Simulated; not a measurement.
**C2H6IIn: molecular dynamics (part 2 of 2)**

Continued. System: C2H6IIn, SMILES [CH3][In]([CH3])[I]. Method: RKS revPBE-d4/def2-SVP. The geometry comes from this level: PBE0-D4/def2-TZVP.

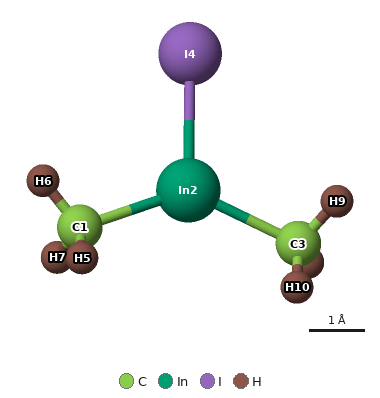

Figure 1. The geometry at step 21 of the log (ball-and-stick view, seen at a tilt; atoms are numbered from 1 in the order of the input).

Trajectory as extended XYZ, continued:
```
10
Properties=species:S:1:pos:R:3:forces:R:3 step=11 time_fs=11.0 energy=-15448.51296 temperature=254.1
C    -0.5835    1.8223   -0.6180    0.6236  -0.4524  -0.9566
In   -0.2821   -0.2596   -0.2243    0.4071  -0.2672   0.4389
C     1.0766   -1.4175    1.0304   -0.0202   0.2855  -0.0403
I    -2.0210   -1.8343   -1.5409   -0.3550  -0.3181  -0.2782
H     0.3429    2.3829   -0.5319    0.7036   0.3119   0.0227
H    -0.9949    1.9494   -1.6300   -0.2543   0.0753  -0.0701
H    -1.2388    2.1732    0.1446   -1.1835   0.5979   0.9290
H     0.6269   -1.7920    1.9558   -0.4376  -0.0228   0.3326
H     1.4172   -2.2892    0.4735    0.1838  -0.4819  -0.4377
H     1.9475   -0.8122    1.3070    0.3325   0.2717   0.0597
10
Properties=species:S:1:pos:R:3:forces:R:3 step=12 time_fs=12.0 energy=-15448.55641 temperature=264.4
C    -0.5807    1.8276   -0.6145    0.0405   0.0765  -0.8173
In   -0.2835   -0.2605   -0.2245    0.4293  -0.2296   0.4576
C     1.0782   -1.4194    1.0363    0.3364   0.4971  -0.3883
I    -2.0205   -1.8340   -1.5425   -0.3636  -0.3255  -0.2831
H     0.3692    2.3832   -0.5445    0.1249   0.0948  -0.0456
H    -1.0456    1.9544   -1.6279    0.1715   0.0182   0.5100
H    -1.2534    2.1832    0.1691   -0.4281   0.2969   0.2884
H     0.6233   -1.7849    1.9533   -0.4811  -0.1258   0.5633
H     1.4229   -2.2860    0.4682    0.0992  -0.4411  -0.3506
H     1.9634   -0.8123    1.2965    0.0710   0.1384   0.0655
10
Properties=species:S:1:pos:R:3:forces:R:3 step=13 time_fs=13.0 energy=-15448.54471 temperature=261.3
C    -0.5779    1.8330   -0.6119   -0.4684   0.5756  -0.4891
In   -0.2850   -0.2612   -0.2245    0.4503  -0.1913   0.4729
C     1.0800   -1.4216    1.0427    0.5591   0.4455  -0.6595
I    -2.0199   -1.8339   -1.5440   -0.3715  -0.3306  -0.2872
H     0.3956    2.3866   -0.5577   -0.4631  -0.1229  -0.0852
H    -1.0933    1.9594   -1.6208    0.5393  -0.0169   0.8756
H    -1.2721    2.1955    0.1951    0.3186  -0.0023  -0.3573
H     0.6125   -1.7783    1.9567   -0.3954  -0.1416   0.5665
H     1.4295   -2.2881    0.4610   -0.0464  -0.2545  -0.1506
H     1.9762   -0.8116    1.2831   -0.1225   0.0390   0.1140
10
Properties=species:S:1:pos:R:3:forces:R:3 step=14 time_fs=14.0 energy=-15448.49393 temperature=212.9
C    -0.5758    1.8386   -0.6100   -0.8616   0.8910  -0.0720
In   -0.2864   -0.2619   -0.2245    0.4682  -0.1446   0.4905
C     1.0822   -1.4238    1.0486    0.6920   0.3041  -0.7388
I    -2.0194   -1.8339   -1.5455   -0.3789  -0.3350  -0.2914
H     0.4160    2.3896   -0.5713   -0.8785  -0.2545  -0.0966
H    -1.1340    1.9635   -1.6053    0.7757  -0.0234   0.9612
H    -1.2900    2.2097    0.2181    0.9082  -0.2405  -0.8439
H     0.5975   -1.7731    1.9654   -0.1879  -0.0725   0.3471
H     1.4345   -2.2929    0.4525   -0.1946  -0.0296   0.0842
H     1.9894   -0.8087    1.2699   -0.3425  -0.0950   0.1596
10
Properties=species:S:1:pos:R:3:forces:R:3 step=15 time_fs=15.0 energy=-15448.44376 temperature=180.5
C    -0.5736    1.8446   -0.6081   -1.1442   0.9734   0.3144
In   -0.2875   -0.2627   -0.2248    0.4819  -0.0910   0.5077
C     1.0846   -1.4261    1.0535    0.6605   0.1023  -0.6778
I    -2.0189   -1.8336   -1.5474   -0.3848  -0.3380  -0.2952
H     0.4266    2.3905   -0.5840   -1.0352  -0.2688  -0.0933
H    -1.1657    1.9674   -1.5813    0.8734  -0.0114   0.8202
H    -1.3001    2.2233    0.2343    1.2645  -0.3855  -1.0898
H     0.5812   -1.7671    1.9786    0.0822   0.0270  -0.0115
H     1.4379   -2.2984    0.4429   -0.3222   0.1795   0.3204
H     1.9978   -0.8057    1.2593   -0.4761  -0.1874   0.2048
10
Properties=species:S:1:pos:R:3:forces:R:3 step=16 time_fs=16.0 energy=-15448.42837 temperature=189.9
C    -0.5710    1.8518   -0.6057   -1.3814   0.7965   0.6385
In   -0.2886   -0.2632   -0.2248    0.4964  -0.0337   0.5185
C     1.0878   -1.4284    1.0582    0.3815  -0.0783  -0.5114
I    -2.0183   -1.8333   -1.5495   -0.3881  -0.3387  -0.2969
H     0.4249    2.3887   -0.5969   -0.8699  -0.1389  -0.0808
H    -1.1889    1.9736   -1.5503    0.8304   0.0051   0.4923
H    -1.2987    2.2335    0.2416    1.3905  -0.4273  -1.0911
H     0.5649   -1.7604    1.9936    0.3588   0.1286  -0.3973
H     1.4381   -2.3014    0.4379   -0.3820   0.2602   0.4570
H     1.9989   -0.8041    1.2507   -0.4362  -0.1736   0.2710
10
Properties=species:S:1:pos:R:3:forces:R:3 step=17 time_fs=17.0 energy=-15448.44471 temperature=203.8
C    -0.5692    1.8596   -0.6033   -1.4916   0.3880   0.9066
In   -0.2898   -0.2637   -0.2245    0.5096   0.0278   0.5204
C     1.0910   -1.4306    1.0626   -0.0352  -0.1693  -0.3404
I    -2.0177   -1.8333   -1.5518   -0.3900  -0.3383  -0.2973
H     0.4135    2.3852   -0.6119   -0.4511   0.0989  -0.0681
H    -1.2054    1.9817   -1.5136    0.6255   0.0261  -0.0340
H    -1.2862    2.2389    0.2380    1.2954  -0.3563  -0.8315
H     0.5514   -1.7537    2.0056    0.5647   0.1990  -0.6699
H     1.4335   -2.3020    0.4393   -0.3644   0.2016   0.4662
H     1.9940   -0.8038    1.2432   -0.2629  -0.0774   0.3480
10
Properties=species:S:1:pos:R:3:forces:R:3 step=18 time_fs=18.0 energy=-15448.46163 temperature=231.8
C    -0.5692    1.8672   -0.6003   -1.3719  -0.1687   0.9351
In   -0.2912   -0.2643   -0.2239    0.5208   0.0924   0.5147
C     1.0936   -1.4327    1.0665   -0.4928  -0.1642  -0.2190
I    -2.0171   -1.8333   -1.5545   -0.3903  -0.3377  -0.2968
H     0.3979    2.3827   -0.6300    0.0628   0.3619  -0.0650
H    -1.2189    1.9907   -1.4778    0.3385   0.0386  -0.6062
H    -1.2640    2.2405    0.2245    0.9551  -0.1538  -0.2728
H     0.5419   -1.7470    2.0114    0.6632   0.2217  -0.7759
H     1.4252   -2.3003    0.4457   -0.2863   0.0262   0.3653
H     1.9856   -0.8057    1.2386    0.0006   0.0834   0.4205
10
Properties=species:S:1:pos:R:3:forces:R:3 step=19 time_fs=19.0 energy=-15448.45564 temperature=229.8
C    -0.5709    1.8738   -0.5961   -0.9586  -0.7504   0.5438
In   -0.2926   -0.2651   -0.2233    0.5363   0.1497   0.5118
C     1.0966   -1.4349    1.0702   -0.8454   0.0431  -0.1268
I    -2.0165   -1.8332   -1.5575   -0.3895  -0.3371  -0.2966
H     0.3831    2.3843   -0.6504    0.4807   0.5465  -0.0780
H    -1.2311    1.9989   -1.4499    0.0954   0.0325  -1.0165
H    -1.2338    2.2415    0.2076    0.3699   0.1767   0.5585
H     0.5380   -1.7401    2.0110    0.6484   0.2023  -0.7099
H     1.4150   -2.2969    0.4573   -0.1458  -0.2607   0.1564
H     1.9778   -0.8046    1.2380    0.2086   0.1974   0.4574
10
Properties=species:S:1:pos:R:3:forces:R:3 step=20 time_fs=20.0 energy=-15448.43694 temperature=183.9
C    -0.5732    1.8788   -0.5915   -0.3059  -1.1242  -0.1615
In   -0.2940   -0.2659   -0.2229    0.5591   0.1917   0.5144
C     1.0992   -1.4370    1.0741   -0.9115   0.3797  -0.1966
I    -2.0160   -1.8331   -1.5606   -0.3874  -0.3349  -0.2963
H     0.3742    2.3945   -0.6716    0.5638   0.5277  -0.0834
H    -1.2425    2.0059   -1.4333   -0.0137   0.0058  -1.1404
H    -1.2022    2.2449    0.1974   -0.2613   0.5351   1.4038
H     0.5400   -1.7307    2.0051    0.5011   0.1277  -0.4432
H     1.4032   -2.2980    0.4709   -0.0042  -0.4914  -0.0347
H     1.9737   -0.7994    1.2403    0.2599   0.1827   0.4377
10
Properties=species:S:1:pos:R:3:forces:R:3 step=21 time_fs=21.0 energy=-15448.43763 temperature=195.7
C    -0.5754    1.8829   -0.5869    0.2823  -1.1607  -0.8229
In   -0.2951   -0.2664   -0.2225    0.5832   0.2252   0.5194
C     1.1003   -1.4385    1.0788   -0.6542   0.6871  -0.5327
I    -2.0156   -1.8331   -1.5635   -0.3823  -0.3297  -0.2946
H     0.3717    2.4124   -0.6931    0.3380   0.3240  -0.0477
H    -1.2516    2.0133   -1.4275    0.0035  -0.0351  -0.9998
H    -1.1751    2.2531    0.2003   -0.6494   0.7616   1.8962
H     0.5469   -1.7197    1.9955    0.2125  -0.0007   0.0255
H     1.3900   -2.3063    0.4841    0.0884  -0.5257  -0.1069
H     1.9727   -0.7919    1.2473    0.1780   0.0540   0.3636
10
Properties=species:S:1:pos:R:3:forces:R:3 step=22 time_fs=22.0 energy=-15448.46460 temperature=201.2
C    -0.5774    1.8867   -0.5823    0.4542  -0.9171  -1.1619
In   -0.2960   -0.2669   -0.2223    0.6083   0.2544   0.5266
C     1.1013   -1.4390    1.0836   -0.2580   0.8988  -0.9500
I    -2.0153   -1.8329   -1.5666   -0.3750  -0.3228  -0.2915
H     0.3703    2.4322   -0.7128    0.0774   0.0852   0.0142
H    -1.2571    2.0208   -1.4317    0.1081  -0.0824  -0.6566
H    -1.1535    2.2673    0.2176   -0.6747   0.7529   1.8341
H     0.5552   -1.7091    1.9874   -0.1074  -0.1277   0.5184
H     1.3770   -2.3201    0.4973    0.1450  -0.3991  -0.0836
H     1.9741   -0.7829    1.2599    0.0222  -0.1423   0.2502
10
Properties=species:S:1:pos:R:3:forces:R:3 step=23 time_fs=23.0 energy=-15448.50697 temperature=220.6
C    -0.5785    1.8899   -0.5783    0.1574  -0.4534  -1.0308
In   -0.2968   -0.2673   -0.2220    0.6357   0.2774   0.5331
C     1.1023   -1.4383    1.0881    0.0900   0.8974  -1.2612
I    -2.0150   -1.8326   -1.5695   -0.3662  -0.3143  -0.2865
H     0.3666    2.4515   -0.7298   -0.0781  -0.1063   0.0814
H    -1.2586    2.0292   -1.4427    0.2367  -0.1312  -0.2157
H    -1.1380    2.2871    0.2483   -0.3605   0.4822   1.1980
H     0.5610   -1.7014    1.9855   -0.3169  -0.1915   0.8196
H     1.3674   -2.3382    0.5103    0.1513  -0.1183   0.0319
H     1.9777   -0.7747    1.2756   -0.1493  -0.3420   0.1302
10
Properties=species:S:1:pos:R:3:forces:R:3 step=24 time_fs=24.0 energy=-15448.53206 temperature=225.2
C    -0.5795    1.8930   -0.5755   -0.2707   0.0898  -0.6013
In   -0.2977   -0.2677   -0.2213    0.6544   0.3012   0.5339
C     1.1025   -1.4360    1.0920    0.2195   0.7313  -1.2830
I    -2.0148   -1.8324   -1.5725   -0.3559  -0.3048  -0.2799
H     0.3623    2.4686   -0.7454   -0.1818  -0.2623   0.1481
H    -1.2592    2.0381   -1.4547    0.3302  -0.1698   0.1968
H    -1.1255    2.3090    0.2886    0.0710   0.0867   0.2947
H     0.5645   -1.6986    1.9918   -0.3573  -0.1690   0.8223
H     1.3614   -2.3547    0.5240    0.1424   0.1645   0.1407
H     1.9797   -0.7694    1.2930   -0.2517  -0.4677   0.0277
10
Properties=species:S:1:pos:R:3:forces:R:3 step=25 time_fs=25.0 energy=-15448.52485 temperature=203.9
C    -0.5814    1.8965   -0.5733   -0.5187   0.5592  -0.1030
In   -0.2986   -0.2682   -0.2205    0.6618   0.3340   0.5333
C     1.1019   -1.4329    1.0945    0.0953   0.4756  -0.9648
I    -2.0148   -1.8322   -1.5752   -0.3453  -0.2955  -0.2733
H     0.3580    2.4842   -0.7588   -0.2774  -0.4059   0.2100
H    -1.2582    2.0452   -1.4634    0.3348  -0.1834   0.4741
H    -1.1132    2.3306    0.3302    0.4066  -0.2776  -0.5367
H     0.5675   -1.6991    2.0072   -0.2397  -0.0680   0.5226
H     1.3577   -2.3677    0.5387    0.1402   0.3639   0.1964
H     1.9785   -0.7678    1.3111   -0.2574  -0.5023  -0.0587
10
Properties=species:S:1:pos:R:3:forces:R:3 step=26 time_fs=26.0 energy=-15448.49843 temperature=178.6
C    -0.5841    1.9004   -0.5713   -0.5611   0.8250   0.3115
In   -0.2993   -0.2687   -0.2196    0.6655   0.3715   0.5379
C     1.1012   -1.4296    1.0961   -0.1465   0.1552  -0.5257
I    -2.0148   -1.8319   -1.5777   -0.3334  -0.2855  -0.2663
H     0.3504    2.4974   -0.7693   -0.2801  -0.4943   0.2403
H    -1.2551    2.0488   -1.4666    0.2385  -0.1675   0.5847
H    -1.0968    2.3508    0.3642    0.5454  -0.5266  -1.0888
H     0.5722   -1.7019    2.0269   -0.0864   0.0535   0.1115
H     1.3573   -2.3779    0.5536    0.1306   0.5145   0.2244
H     1.9751   -0.7714    1.3309   -0.1725  -0.4459  -0.1295
10
Properties=species:S:1:pos:R:3:forces:R:3 step=27 time_fs=27.0 energy=-15448.47904 temperature=164.4
C    -0.5878    1.9048   -0.5693   -0.4420   0.8508   0.6295
In   -0.2999   -0.2690   -0.2184    0.6666   0.4103   0.5386
C     1.1000   -1.4264    1.0976   -0.4011  -0.1169  -0.0833
I    -2.0149   -1.8318   -1.5801   -0.3192  -0.2739  -0.2572
H     0.3390    2.5063   -0.7774   -0.1634  -0.5055   0.2280
H    -1.2510    2.0487   -1.4635    0.0433  -0.1237   0.5236
H    -1.0745    2.3657    0.3863    0.5019  -0.6390  -1.3298
H     0.5770   -1.7042    2.0469    0.0395   0.1563  -0.2805
H     1.3597   -2.3833    0.5682    0.1190   0.5743   0.2127
H     1.9710   -0.7788    1.3511   -0.0447  -0.3325  -0.1816
10
Properties=species:S:1:pos:R:3:forces:R:3 step=28 time_fs=28.0 energy=-15448.47569 temperature=175.3
C    -0.5928    1.9095   -0.5673   -0.1299   0.6939   0.8279
In   -0.3003   -0.2692   -0.2169    0.6614   0.4487   0.5300
C     1.0985   -1.4239    1.0991   -0.6531  -0.2176   0.3741
I    -2.0149   -1.8317   -1.5827   -0.3034  -0.2617  -0.2469
H     0.3266    2.5115   -0.7835    0.0031  -0.4828   0.1853
H    -1.2460    2.0479   -1.4552   -0.2394  -0.0640   0.3122
H    -1.0460    2.3746    0.3950    0.3051  -0.6164  -1.2672
H     0.5794   -1.7042    2.0658    0.1420   0.2365  -0.6262
H     1.3629   -2.3824    0.5844    0.1326   0.4715   0.1253
H     1.9663   -0.7868    1.3694    0.0816  -0.2082  -0.2145
10
Properties=species:S:1:pos:R:3:forces:R:3 step=29 time_fs=29.0 energy=-15448.47984 temperature=195.6
C    -0.5975    1.9151   -0.5646    0.2572   0.3172   0.8018
In   -0.3005   -0.2695   -0.2153    0.6488   0.4958   0.5126
C     1.0965   -1.4218    1.1002   -0.9005  -0.1044   0.8096
I    -2.0148   -1.8317   -1.5855   -0.2872  -0.2496  -0.2362
H     0.3142    2.5122   -0.7865    0.2543  -0.3982   0.0989
H    -1.2418    2.0481   -1.4436   -0.5438  -0.0021   0.0251
H    -1.0133    2.3783    0.3898   -0.0264  -0.4407  -0.8581
H     0.5799   -1.7029    2.0793    0.1880   0.2806  -0.8602
H     1.3658   -2.3744    0.6018    0.1949   0.1721  -0.0584
H     1.9603   -0.7955    1.3880    0.2147  -0.0707  -0.2350
10
Properties=species:S:1:pos:R:3:forces:R:3 step=30 time_fs=30.0 energy=-15448.46994 temperature=203.8
C    -0.6012    1.9216   -0.5608    0.6271  -0.2702   0.4331
In   -0.3007   -0.2699   -0.2136    0.6302   0.5521   0.4897
C     1.0936   -1.4198    1.1013   -1.0237   0.2063   1.1260
I    -2.0144   -1.8317   -1.5886   -0.2716  -0.2385  -0.2258
H     0.3038    2.5084   -0.7868    0.5556  -0.2592  -0.0179
H    -1.2414    2.0497   -1.4297   -0.7898   0.0479  -0.2499
H    -0.9828    2.3769    0.3741   -0.4456  -0.0971  -0.0881
H     0.5813   -1.6997    2.0847    0.1375   0.2642  -0.9084
H     1.3696   -2.3613    0.6177    0.2859  -0.2478  -0.2918
H     1.9551   -0.8045    1.4078    0.2943   0.0421  -0.2668
```

This output came from the following input.

The input:
```yaml
crystal:
  periodic: [false, false, false]
  atoms:
    - {symbol: C, position_ang: [-0.587474, 1.811348, -0.653023]}
    - {symbol: In, position_ang: [-0.265711, -0.259185, -0.220933]}
    - {symbol: C, position_ang: [1.073365, -1.406116, 0.990946]}
    - {symbol: I, position_ang: [-2.029850, -1.840449, -1.526763]}
    - {symbol: H, position_ang: [0.261594, 2.422621, -0.347810]}
    - {symbol: H, position_ang: [-0.763206, 1.926955, -1.722522]}
    - {symbol: H, position_ang: [-1.479585, 2.144717, -0.119682]}
    - {symbol: H, position_ang: [0.525224, -1.782156, 1.856617]}
    - {symbol: H, position_ang: [1.429842, -2.259263, 0.413599]}
    - {symbol: H, position_ang: [1.919002, -0.809572, 1.332571]}
basis:
  gaussian: {orbitals: def2-SVP}
hamiltonian: {xc: {name: revPBE}, dispersion: d4}
md: {timestep: 1 fs, n_steps: 30, ensemble: nvt_langevin, temperature: 300, initial_velocities: maxwell_boltzmann, friction: 0.01, seed: 556}
```

Run as:
```bash
dft run in.yaml --threads 4 --pin off --events-out ev --progress --plain --max-ram 10444MiB
```

Results in brief:

| quantity | value |
| --- | --- |
| outcome | finished |
| mean temperature over the second half | 199 K |
| trajectory | 30 steps, 30 fs |
| ensemble | nvt_langevin |
| temperature in the input | 300 K |
| time step | 1 fs |
| potential energy (last step) | −15448.4700 eV |
| mean-field energy (last step) | −15447.9991 eV |
| dispersion energy (last step) | −0.4708 eV |
| SCF solution under orbital rotations (last step) | stable |
| largest force (length of the vector) (last step) | 1.536 eV/Å |
| dipole moment (last step) | 2.98 D |
| hardware | 4 threads of AMD EPYC, 23 GiB of memory available, shared host |
| wall time | 29 s (CPU time 1.7 min) |
| peak memory | 0.18 GiB |

So short a trajectory is not equilibrated. The logged temperature at the start can lie below the typed one, since it is counted over all degrees of freedom. The mean temperature stays far from the 300 K of the thermostat over the second half: the run isn't equilibrated.
